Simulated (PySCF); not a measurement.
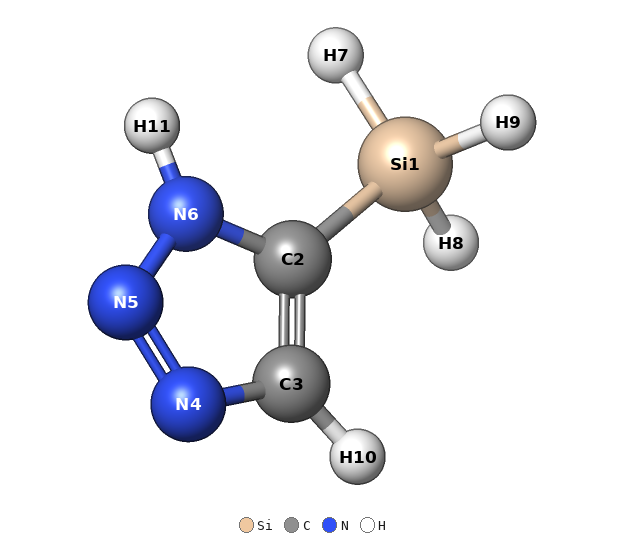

The geometry was computed by an optimisation with GFN2-xTB. No frequency run is at hand to confirm it as a minimum. Method: B3LYP/pcJ-1 indirect spin-spin coupling, non-relativistic, gas phase (PySCF 2.14.0). Isotopes: 13C, 1H, 15N, 29Si.

Give the spin–spin coupling constants of these pairs, with the number of bonds between them: Si1/H9, C3/N4, N6/H11, C3/N5, Si1/N4, N6/H9.

| pair | bonds apart | J (Hz) |
| --- | --- | --- |
| Si1, H9 | 1 | −225.3 |
| C3, N4 | 1 | 7.5 |
| N6, H11 | 1 | −110.7 |
| C3, N5 | 2 | 3.3 |
| Si1, N4 | 3 | 0.9 |
| N6, H9 | 3 | −0.6 |

The geometry is semi-empirical. Around Si such bond lengths and angles can be off by a tenth of an ångström or more and by several degrees, and values that hang on the shape move with them.

The B3LYP/pcJ-1 indirect spin-spin coupling run behind this (11 atoms in its input) needed 39 s of wall time on one thread of Arm Neoverse V1, with a peak memory of 0.92 GiB. The host was shared with other jobs, which can slow a run.
